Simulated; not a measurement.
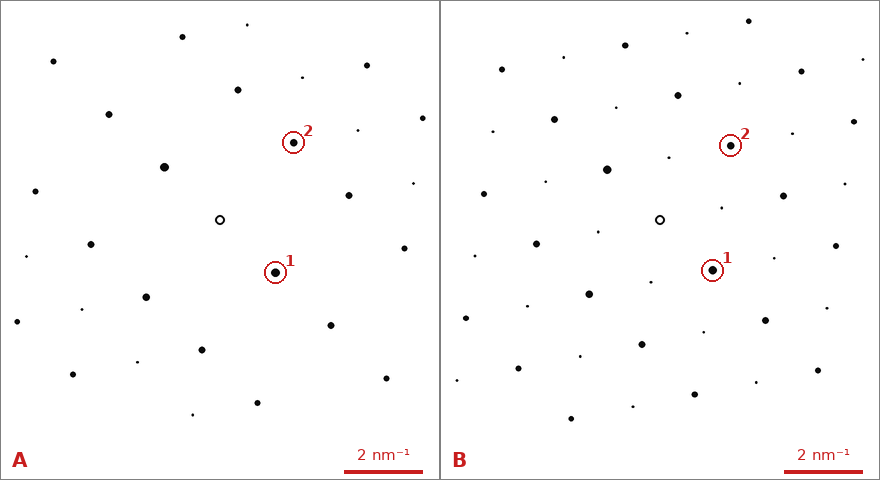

Kinematic electron diffraction patterns (120 kV, B = 0.5 Å², same scale) along [100] of the run's own cell, for the start and the end of one relaxation of Cs2H with DFT PBE, scalar-relativistic, plane waves, PAW. k mesh 10×10×10. The start is a generated model structure, and the relaxation ends in the nearest stationary point of its symmetry, not necessarily the ground state. Spot 1 is 0 0 -1 and spot 2 is 0 2 -1 in both.

Start structure:

```yaml
crystal:
  lattice:
    - [-3.56550, 3.56550, 5.20240]
    - [3.56550, -3.56550, 5.20240]
    - [3.56550, 3.56550, -5.20240]
  atoms:
    - { symbol: Cs, position: [0.74677, 0.74677, 0.00000] }
    - { symbol: Cs, position: [0.25323, 0.25323, 0.00000] }
    - { symbol: H, position: [0.00000, 0.00000, 0.00000] }
```

Which pattern belongs to the start structure, and which to the relaxed one?

A is the start: its cell gives d(1) = 5.042 Å, d(2) = 3.621 Å and an angle of 90.0°. B is the relaxed structure, with d(1) = 5.310 Å (+5.3 %), d(2) = 3.767 Å (+4.1 %) and 90.0°.

Summarise the relaxation behind the change.

The volume changed by +14.0 % to 100.49 Å³ an atom; with the mean shift removed, the atoms moved by up to 0.07 Å relative to the cell; the space group stayed I4/mmm (No. 139); the free energy fell by 4.2 meV an atom. Relaxed cell: a = 7.535 Å, b = 7.535 Å, c = 7.535 Å, α = 120.23°, β = 120.23°, γ = 89.61°.

Time and hardware: the PBE cell relaxation behind this (3 atoms in its input) took 75 s (wall time) on one thread of Intel Xeon 6975P-C (Granite Rapids), with a peak memory of 0.79 GiB. Launch command: `dft run input.yaml --threads 1 --pin off --max-ram 2560MiB --backend cpu --events-out ev --progress --plain --runs-dir out`. The host was shared with other jobs. The program was a development build.
